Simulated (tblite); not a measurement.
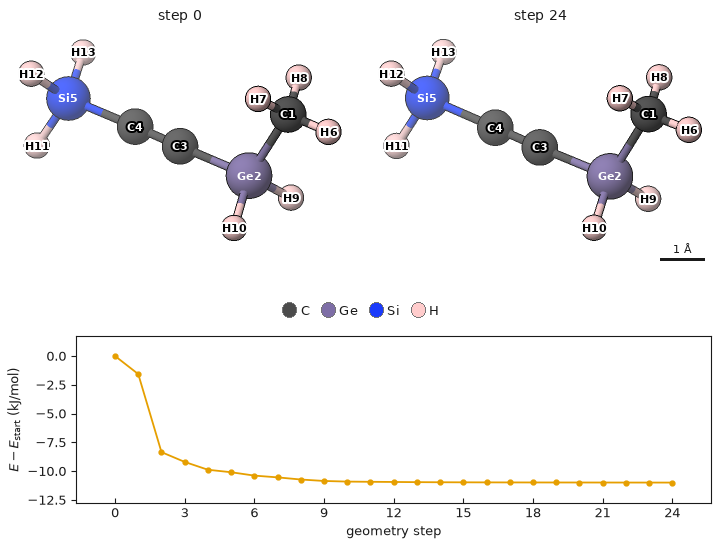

First and last geometry of a relaxation of C3H8GeSi, with the history of the run. Style: ball-and-stick. Shown at a tilt.

These are results of tblite 0.8.0, GFN2-xTB geometry optimisation, gas phase, not measurements. 

> Read the history and describe the run.

It converged. The atom that moves furthest after the best rigid fit is H9 (0.072 Å). By element the largest moves are H 0.072 Å, Si 0.033 Å, C 0.029 Å, Ge 0.028 Å. Some distances before and after: Ge2–H10 1.558 → 1.503 Å, C4–Si5 1.809 → 1.850 Å, C1–H7 1.118 → 1.087 Å, Ge2–C3 1.875 → 1.900 Å. Bond angles that change, for instance: C1–Ge2–H9 109.0° → 111.8°, C1–Ge2–H10 109.7° → 111.9°. Over 24 geometry steps the energy falls by 11.0 kJ/mol. Cost: 0.14 s on 1 thread of Arm Neoverse V1, with other jobs on the host.

```
step  E − E(0), kJ/mol
   0              0.00
   1             -1.57
   2             -8.35
   3             -9.20
   4             -9.88
   5            -10.09
   6            -10.39
   7            -10.54
   8            -10.73
   9            -10.85
  10            -10.91
  11            -10.92
  12            -10.94
  13            -10.95
  14            -10.96
  15            -10.97
  16            -10.97
  17            -10.98
  18            -10.98
  19            -10.98
  20            -10.98
  21            -10.99
  22            -10.99
  23            -10.99
  24            -10.99
```
